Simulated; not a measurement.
# C3, between Au atomic chains under bias, part 2 of 3

Wanted: I(V), the voltage drop and T(E, V).

DFT PBE, plane waves, PAW; relaxation of a junction, electrodes held but for their tips (the session's first sound run).

So far: Set-up; Relaxation of the scattering region.

**2. Relaxation of the scattering region (continued)**

The steps of the relaxation:

```csv
step,energy less that of the first step (eV),largest force component (eV/Å)
1,0.0000,0.9934
2,-0.1716,0.7841
3,-0.1945,0.1350
4,-0.1953,0.0010
4,-0.1953,0.0010
```

The run keeps the 16 symmetry operations that it works with, so distortions that break them were not tested.

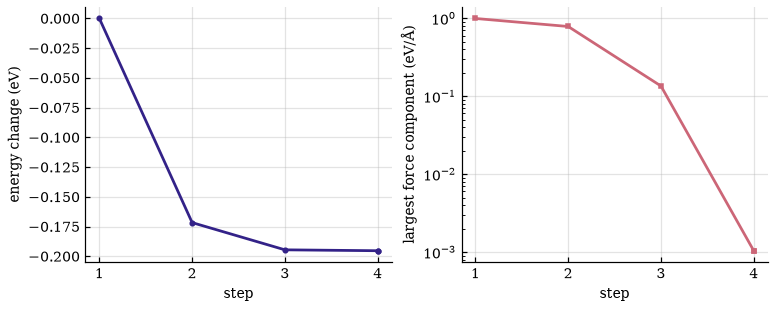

Energy and largest force along the relaxation.

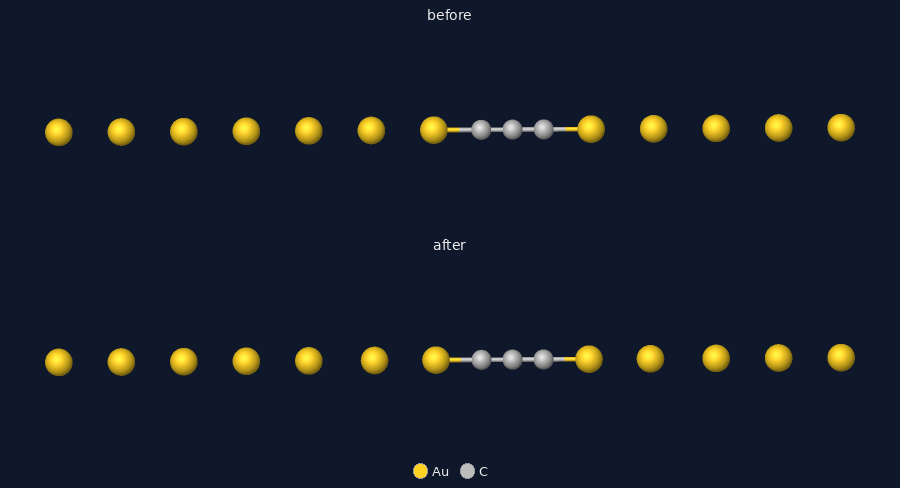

Before and after, at one scale. Drawn is a stretch of 33 Å of the 85 Å that the atoms span along c, seen along the normal of the bc plane.

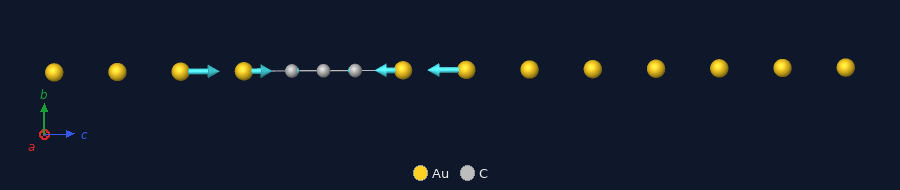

Displacements in the relaxation, exaggerated; the longest in the cell stands for 0.13 Å. Drawn is a stretch of 33 Å of the 85 Å that the atoms span along c, seen along the normal of the bc plane.

The atoms that moved most (Å):

```csv
atom,dx,dy,dz,length
Au21,0.000,0.000,-0.134,0.134
Au15,0.000,0.000,0.134,0.134
Au16,0.000,0.000,0.090,0.090
Au20,0.000,0.000,-0.090,0.090
C17,0.000,0.000,0.009,0.009
C19,0.000,0.000,-0.009,0.009
```

Final coordinates:

```xyz
35
Lattice="6.0000 0.0000 0.0000 0.0000 6.0000 0.0000 0.0000 0.0000 98.5432" Properties=species:S:1:pos:R:3
Au    3.0000    3.0000    0.0000
Au    3.0000    3.0000    2.6000
Au    3.0000    3.0000    5.2000
Au    3.0000    3.0000    7.8000
Au    3.0000    3.0000   10.4000
Au    3.0000    3.0000   13.0000
Au    3.0000    3.0000   15.6000
Au    3.0000    3.0000   18.2000
Au    3.0000    3.0000   20.8000
Au    3.0000    3.0000   23.4000
Au    3.0000    3.0000   26.0000
Au    3.0000    3.0000   28.6000
Au    3.0000    3.0000   31.2000
Au    3.0000    3.0000   33.8000
Au    3.0000    3.0000   36.5336
Au    3.0000    3.0000   39.0895
C     3.0000    3.0000   40.9807
C     3.0000    3.0000   42.2716
C     3.0000    3.0000   43.5625
Au    3.0000    3.0000   45.4537
Au    3.0000    3.0000   48.0096
Au    3.0000    3.0000   50.7432
Au    3.0000    3.0000   53.3432
Au    3.0000    3.0000   55.9432
Au    3.0000    3.0000   58.5432
Au    3.0000    3.0000   61.1432
Au    3.0000    3.0000   63.7432
Au    3.0000    3.0000   66.3432
Au    3.0000    3.0000   68.9432
Au    3.0000    3.0000   71.5432
Au    3.0000    3.0000   74.1432
Au    3.0000    3.0000   76.7432
Au    3.0000    3.0000   79.3432
Au    3.0000    3.0000   81.9432
Au    3.0000    3.0000   84.5432
```

Numbers from this step:

| Quantity | Value |
| --- | --- |
| energy at zero smearing | -421481.9245 eV |

The largest force component on a free atom ends at 0.001 eV/Å, under the limit of 0.07. The apex atoms end 6.36 Å apart, and their nearest bridge atoms lie at 1.89 Å (Au–C) and 1.89 Å (Au–C).

**3. The sweep under bias**

This step: DFT PBE, plane waves, PAW; current against voltage, self-consistent under bias.

Vacuum beyond both ends lets the two leads hold different Fermi levels, and the density is solved anew at each bias. Each lead has 16 atoms, since a wire screens slowly.

input.yaml

```yaml
crystal:
  lattice:
    - [6.0, 0.0, 0.0]
    - [0.0, 6.0, 0.0]
    - [0.0, 0.0, 98.5432]
  atoms:
    - { symbol: Au, position: [0.5, 0.5, 0.0] }
    - { symbol: Au, position: [0.5, 0.5, 0.026384367] }
    - { symbol: Au, position: [0.5, 0.5, 0.052768735] }
    - { symbol: Au, position: [0.5, 0.5, 0.079153102] }
    - { symbol: Au, position: [0.5, 0.5, 0.10553747] }
    - { symbol: Au, position: [0.5, 0.5, 0.131921837] }
    - { symbol: Au, position: [0.5, 0.5, 0.158306205] }
    - { symbol: Au, position: [0.5, 0.5, 0.184690572] }
    - { symbol: Au, position: [0.5, 0.5, 0.21107494] }
    - { symbol: Au, position: [0.5, 0.5, 0.237459307] }
    - { symbol: Au, position: [0.5, 0.5, 0.263843675] }
    - { symbol: Au, position: [0.5, 0.5, 0.290228042] }
    - { symbol: Au, position: [0.5, 0.5, 0.31661241] }
    - { symbol: Au, position: [0.5, 0.5, 0.342996777] }
    - { symbol: Au, position: [0.5, 0.5, 0.3707373085] }
    - { symbol: Au, position: [0.5, 0.5, 0.3966740148] }
    - { symbol: C, position: [0.5, 0.5, 0.4158648775] }
    - { symbol: C, position: [0.5, 0.5, 0.4289651645] }
    - { symbol: C, position: [0.5, 0.5, 0.4420654516] }
    - { symbol: Au, position: [0.5, 0.5, 0.4612563143] }
    - { symbol: Au, position: [0.5, 0.5, 0.4871930206] }
    - { symbol: Au, position: [0.5, 0.5, 0.514933552] }
    - { symbol: Au, position: [0.5, 0.5, 0.541317919] }
    - { symbol: Au, position: [0.5, 0.5, 0.567702287] }
    - { symbol: Au, position: [0.5, 0.5, 0.594086654] }
    - { symbol: Au, position: [0.5, 0.5, 0.620471022] }
    - { symbol: Au, position: [0.5, 0.5, 0.646855389] }
    - { symbol: Au, position: [0.5, 0.5, 0.673239757] }
    - { symbol: Au, position: [0.5, 0.5, 0.699624124] }
    - { symbol: Au, position: [0.5, 0.5, 0.726008492] }
    - { symbol: Au, position: [0.5, 0.5, 0.752392859] }
    - { symbol: Au, position: [0.5, 0.5, 0.778777227] }
    - { symbol: Au, position: [0.5, 0.5, 0.805161594] }
    - { symbol: Au, position: [0.5, 0.5, 0.831545962] }
    - { symbol: Au, position: [0.5, 0.5, 0.857930329] }
kpoints:
  mp_grid: { grid: [1, 1, 1] }
scf:
  occupations: { method: fermi_dirac, width: 0.1 }
hamiltonian:
  xc: pbe
output:
  current_voltage:
    leads: [[9, 10], [24, 25]]
    bias: [0.3, 0.6, 1.0, 1.5]
    electrode_ends: [15, 19]
    kmesh: [1, 1]
  write_potential: true
  write_density: true
  volumetric_format: npy
basis:
  ecutwfc: "340 eV"
```

Launch:

```bash
dft run input.yaml --threads 4 --pin off --max-ram 16384MiB --backend cpu --events-out ev --progress --plain --runs-dir out
```

Numbers of over 12 decimals in the logs are rounded to 6 here.

What it wrote:

```text
[...]
Crystal: 35 atoms, lattice volume = 3547.555 Å³
Basis set: ecut = 340 eV, 50293 PW (Γ)
Bands: 372, of which v1, the nominal top of the filled ones, is band 310 counted from 1 (309 counted from 0)
Symmetry: 16 space group operations
[...]
k-points: 1
[...]
SCF iter   1: F=—  HF=-421482.823892 eV  |F-HF|=—  |Δ(HF+E_count)|=         —  Δρ=3.64e-3  dr2=6.24e0  ethr=1.77e-3  ⟨swp⟩=7.0  Hψ=1557  notcnv=0  defer=3
[...]
SCF iter  16: F=-421482.609758 eV  HF=-421482.609758 eV  |F-HF|=3.30e-8  |Δ(HF+E_count)|=   4.61e-8  Δρ=7.35e-7  dr2=4.77e-8  ethr=1.61e-11  ⟨swp⟩=16.0  Hψ=2214  notcnv=0
SCF 1 converged in 16 iterations: F = -421482.609758 eV  dr2 = 4.77e-8
[...]
bias +0 V, iteration  1: dr2 1.74e2 eV, mean Fermi level -2.0432 eV
bias +0 V, iteration  2: dr2 2.04e1 eV, mean Fermi level -2.2110 eV
bias +0 V, iteration  3: dr2 9.46e1 eV, mean Fermi level -2.2136 eV
bias +0 V, iteration  4: dr2 4.73e0 eV, mean Fermi level -2.2067 eV
bias +0 V, iteration  5: dr2 2.38e0 eV, mean Fermi level -2.2142 eV
bias +0 V, iteration  6: dr2 5.16e-1 eV, mean Fermi level -2.2040 eV
bias +0 V, iteration  7: dr2 2.42e-1 eV, mean Fermi level -2.1879 eV
bias +0 V, iteration  8: dr2 2.97e-1 eV, mean Fermi level -2.1800 eV
bias +0 V, iteration  9: dr2 1.18e-1 eV, mean Fermi level -2.1859 eV
bias +0 V, iteration 10: dr2 7.10e-2 eV, mean Fermi level -2.1859 eV
bias +0 V, iteration 11: dr2 3.87e-2 eV, mean Fermi level -2.1780 eV
bias +0 V, iteration 12: dr2 1.12e-2 eV, mean Fermi level -2.1783 eV
bias +0 V, iteration 13: dr2 2.00e-3 eV, mean Fermi level -2.1771 eV
bias +0 V, iteration 14: dr2 3.27e-3 eV, mean Fermi level -2.1778 eV
bias +0 V, iteration 15: dr2 1.33e-3 eV, mean Fermi level -2.1783 eV
bias +0 V, iteration 16: dr2 4.06e-4 eV, mean Fermi level -2.1781 eV
bias +0 V, iteration 17: dr2 2.69e-4 eV, mean Fermi level -2.1779 eV
bias +0 V, iteration 18: dr2 3.85e-4 eV, mean Fermi level -2.1779 eV
bias +0 V, iteration 19: dr2 1.77e-4 eV, mean Fermi level -2.1780 eV
bias +0 V, iteration 20: dr2 3.53e-4 eV, mean Fermi level -2.1779 eV
bias +0 V, iteration 21: dr2 1.50e-4 eV, mean Fermi level -2.1779 eV
bias +0 V, iteration 22: dr2 2.76e-5 eV, mean Fermi level -2.1778 eV
bias +0 V, iteration 23: dr2 4.53e-5 eV, mean Fermi level -2.1777 eV
bias +0 V, iteration 24: dr2 3.28e-5 eV, mean Fermi level -2.1776 eV
bias +0 V, iteration 25: dr2 1.22e-5 eV, mean Fermi level -2.1776 eV
bias +0 V, iteration 26: dr2 1.59e-5 eV, mean Fermi level -2.1776 eV
bias +0 V, iteration 27: dr2 4.32e-6 eV, mean Fermi level -2.1776 eV
bias +0 V, iteration 28: dr2 1.36e-6 eV, mean Fermi level -2.1776 eV
bias +0 V, iteration 29: dr2 8.86e-7 eV, mean Fermi level -2.1776 eV
bias +0 V, iteration 30: dr2 1.05e-6 eV, mean Fermi level -2.1776 eV
bias +0 V, iteration 31: dr2 7.00e-7 eV, mean Fermi level -2.1776 eV
bias +0 V, iteration 32: dr2 5.67e-7 eV, mean Fermi level -2.1776 eV
bias +0 V, iteration 33: dr2 6.57e-7 eV, mean Fermi level -2.1776 eV
bias +0 V, iteration 34: dr2 1.43e-7 eV, mean Fermi level -2.1776 eV
bias +0 V, iteration 35: dr2 5.44e-8 eV, mean Fermi level -2.1776 eV
bias +0.3 V, iteration  1: dr2 1.61e2 eV, mean Fermi level -2.0980 eV
bias +0.3 V, iteration  2: dr2 1.41e1 eV, mean Fermi level -2.1472 eV
bias +0.3 V, iteration  3: dr2 1.32e1 eV, mean Fermi level -2.1564 eV
bias +0.3 V, iteration  4: dr2 1.08e1 eV, mean Fermi level -2.1702 eV
bias +0.3 V, iteration  5: dr2 2.70e0 eV, mean Fermi level -2.1806 eV
[...]
bias +1.5 V, iteration 27: dr2 2.79e-5 eV, mean Fermi level -2.2165 eV
bias +1.5 V, iteration 28: dr2 9.51e-6 eV, mean Fermi level -2.2165 eV
bias +1.5 V, iteration 29: dr2 1.83e-6 eV, mean Fermi level -2.2164 eV
bias +1.5 V, iteration 30: dr2 2.86e-6 eV, mean Fermi level -2.2164 eV
bias +1.5 V, iteration 31: dr2 2.08e-6 eV, mean Fermi level -2.2164 eV
bias +1.5 V, iteration 32: dr2 9.79e-7 eV, mean Fermi level -2.2164 eV
bias +1.5 V, iteration 33: dr2 7.91e-7 eV, mean Fermi level -2.2164 eV
bias +1.5 V, iteration 34: dr2 7.84e-7 eV, mean Fermi level -2.2164 eV
bias +1.5 V, iteration 35: dr2 2.60e-6 eV, mean Fermi level -2.2164 eV
bias +1.5 V, iteration 36: dr2 4.57e-7 eV, mean Fermi level -2.2164 eV
bias +1.5 V, iteration 37: dr2 1.82e-7 eV, mean Fermi level -2.2164 eV
bias +1.5 V, iteration 38: dr2 3.77e-8 eV, mean Fermi level -2.2164 eV
transmission: 8 of 68 steps passed
transmission: 16 of 68 steps passed
[...]
transmission: 68 of 68 steps passed
WARN: The output density's exchange-correlation potential varies sharply where the density is thin. Do not read a vacuum level from v_tot or v_xc, or from such a field of the output density. On a cell that repeats whose density bears no net charge and no dipole along the vacuum's axis use v_es (v_loc + v_h of the components); under efield.dipole_correction with no amplitude use v_es + v_field, which holds any externa [...]
SCF converged after 16 iterations
Free energy (F): -421482.609758 eV
[...]
Internal energy: -421481.240208 eV  (E = F + TS)
E sigma→0 (E₀):  -421481.924983 eV
Entropy (-TS):   -1.369550 eV (-39.130 meV/atom)
Fermi energy:    -2.336732 eV
[...]
--- Band table (eV) ---
  k-point 0: bands = [... 306 lower, -2.4841, -2.4841, -2.4822, -2.4822, -2.4131, -2.4023, -2.0453, -2.0327, ... 58 higher]
--- Current–voltage curve ---
  leads      : [9, 10] from 0.00 to 33.80 and [24, 25] from 50.74 to 84.54 Å, reservoirs outside 21.51 and 63.03
  electrodes : end at 39.09 and 45.45 Å
  density    : 410 bands, filled at a thermal energy of 2.585e-2 eV; current at 300 K
  bias (V)   current (A)   every other point   every other energy   edges, levels   drop (V)   electrons moved   misfit (meV)   iterations
        +0      0.0000e0                   -             0.0000e0        0.0000e0     +0.000            0.00e0          367.3   35
      +0.3     2.6594e-7                   -            2.6600e-7      1.8241e-12     +0.302           3.02e-3          368.9   34
[...]
+1     9.3378e-7                   -            9.2851e-7      8.0964e-11     +0.998           1.17e-2          378.0   28
[...]
At 0 V the conductance is 1.0740e-6 S, 2.9833e12 S/m².
```

The job ended after 38 min (4 threads of Arm Neoverse V1, shared host; peak memory 5 GiB; 2.3 h of CPU time).

Reading the cycles: dr2 is the Hartree energy of the density residual (eV), the measure of convergence; HF is the Harris–Foulkes estimate of the energy, which meets the free energy F at convergence.

Numbers from this step:

| Item | Value |
| --- | --- |
| conductance at zero bias | 0.01386 G₀ |
| current at the highest bias | 1.067 μA |
| largest misfit of the leads | 385.0 meV |

Cell area 36.000 Å^2. The current through one cell by bias:

```csv
bias (V),current through one cell (μA)
0.000,0
0.300,0.266
0.600,0.573
1.000,0.934
1.500,1.07
```

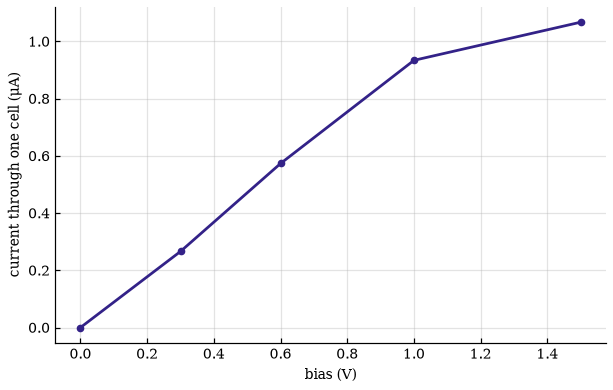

Current through one cell, plotted against bias.

Bias 0 V. The transmission and channels at 0 V by energy, zero at the mean Fermi level:

```csv
energy (eV),transmission,"channels, lower lead","channels, upper lead"
-0.259,0.0346,4,4
-0.233,0.0318,4,4
-0.207,0.0295,4,4
-0.181,0.0275,3,3
-0.155,0.0269,3,3
-0.129,0.0237,3,3
-0.103,0.0246,3,3
-0.078,0.0254,3,3
-0.052,0.0233,3,3
-0.026,0.0125,1,1
0.000,0.0122,1,1
0.026,0.0119,1,1
0.052,0.0115,1,1
0.078,0.0110,1,1
0.103,0.0106,1,1
0.129,0.0101,1,1
0.155,0.00967,1,1
0.181,0.00922,1,1
0.207,0.00880,1,1
0.233,0.00840,1,1
0.259,0.00803,1,1
```

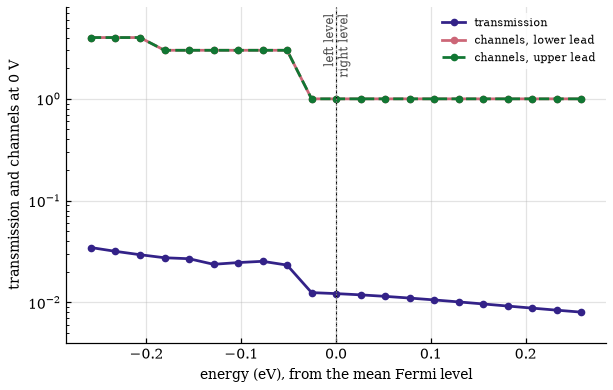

Transmission and channels at 0 V against energy.

(Continued in part 3 of 3.)

[Logs are printed without paths, hosts, clocks, repeated set-up lines and the standing remarks that a program may print on its own settings, such as how far it seeks lower states.]

[Hosts, paths, dates, database ids (printed as entryN), source tags and the programs' standing remarks are cut or masked in the printed files.]
